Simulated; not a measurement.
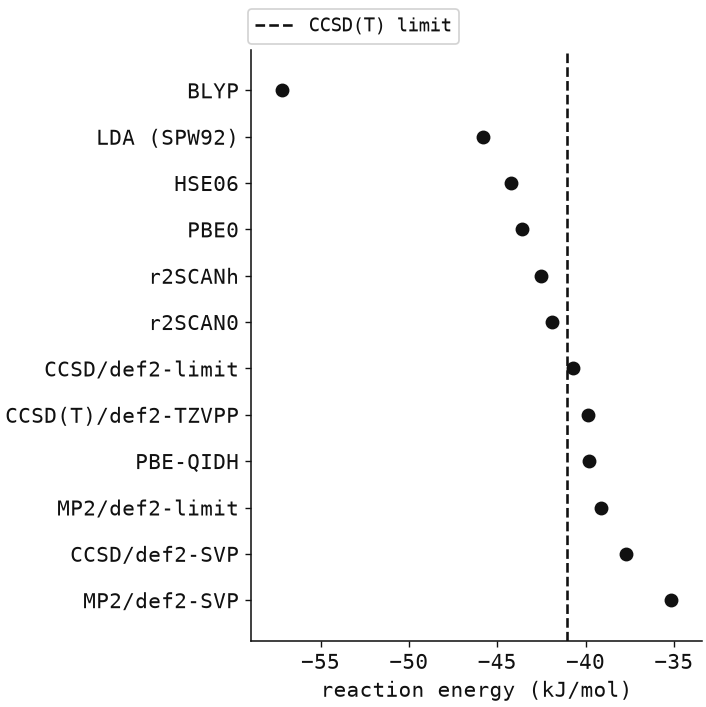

Electronic reaction energy of Ge₂H₅Cl ([Cl][GeH2][GeH3]) + SiH₃ ([SiH3]) [doublet] → Ge₂H₄Cl ([Cl][GeH][GeH3]) [doublet] + SiH₄ ([SiH4]) (SMILES in brackets) at several levels (functionals in def2-TZVPP unless a basis is named), isolated molecules at PBE0-D4 triple-zeta geometries, minima by their frequencies, no zero-point or thermal terms. The line is frozen-core CCSD(T) at the basis limit (MP2 extrapolated from triple and quadruple zeta, plus CCSD(T) less MP2 in a smaller set). PBE-QIDH holds a correlation term that converges slowly with the basis, so part of the distance to the limit is basis error. No dispersion term is added to PBE-QIDH. The distance of CCSD(T)/def2-TZVPP, CCSD/def2-SVP and MP2/def2-SVP to the limit includes basis error.

**Which level comes closest to the line (CCSD(T) limit), and which misses most?**

Closest CCSD/def2-limit (−40.7 kJ/mol), against −41.1 kJ/mol; farthest BLYP (−57.2 kJ/mol).

**What range do the values span, the line included?**

From −57.2 kJ/mol (BLYP) to −35.2 kJ/mol (MP2/def2-SVP).

Caveats: no scalar relativity up to krypton; outer-core shells are correlated without core-valence functions, which makes the correlated values less sure.
